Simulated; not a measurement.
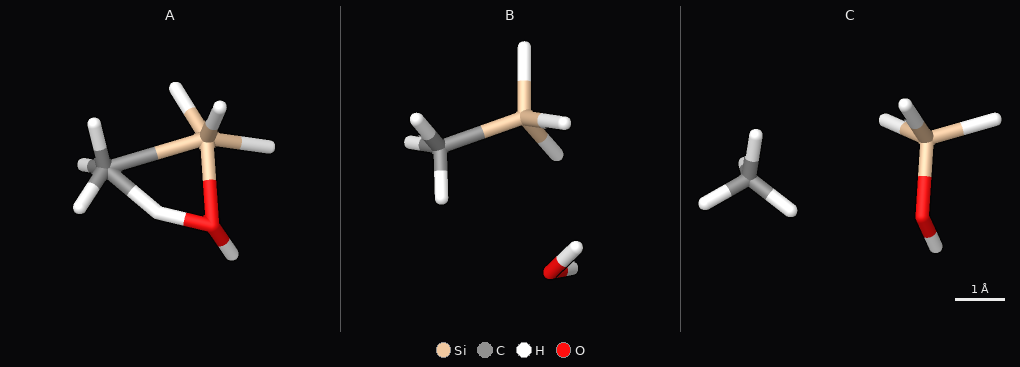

Three geometries of CH8OSi: a saddle point and the two minima that it joins, in shuffled order. The picture is a stick view, seen face on. Sticks join atoms that are closer than about 1.2 times the sum of their covalent radii (a little more with hydrogen).

Stationary points at PBE0-D4/def2-TZVP, single-point energies with CCSD(T)/CBS (def2-TZVPP where no basis is named). The energies are electronic, without zero-point or thermal terms, and both ends are the minima reached downhill from the saddle, with any fragments still in contact. CCSD(T)/CBS stands for a frozen-core estimate: MP2 correlation extrapolated from def2-TZVPP and def2-QZVPP, CCSD(T) minus MP2 from the smaller set.

Which frame is the transition state, what reaction does it lead through, and what barrier is to be expected?

Frame A is the saddle point. Counted by bonded pieces, B holds CH₆Si + H₂O and C holds CH₄ + SiH₄O. From B over the saddle to C, bonds form: O–Si (3.37 → 1.89 → 1.65 Å), C–H (3.71 → 1.44 → 1.09 Å). Bonds break: C–Si (1.87 → 2.20 → 3.84 Å), H–O (0.96 → 1.17 → 2.77 Å). The saddle has one imaginary mode, 1303i cm⁻¹. With CCSD(T)/CBS the barrier is 50.4 kcal/mol from B and 70.7 kcal/mol from C, and C lies 20.2 kcal/mol below B.

Timing: 3 of the runs behind this (PBE0-D4/def2-TZVP vibrational analysis; inputs of 11 atoms) took 56 to 66 s of wall time each, on 4 threads (processor not recorded). The program was a development build.
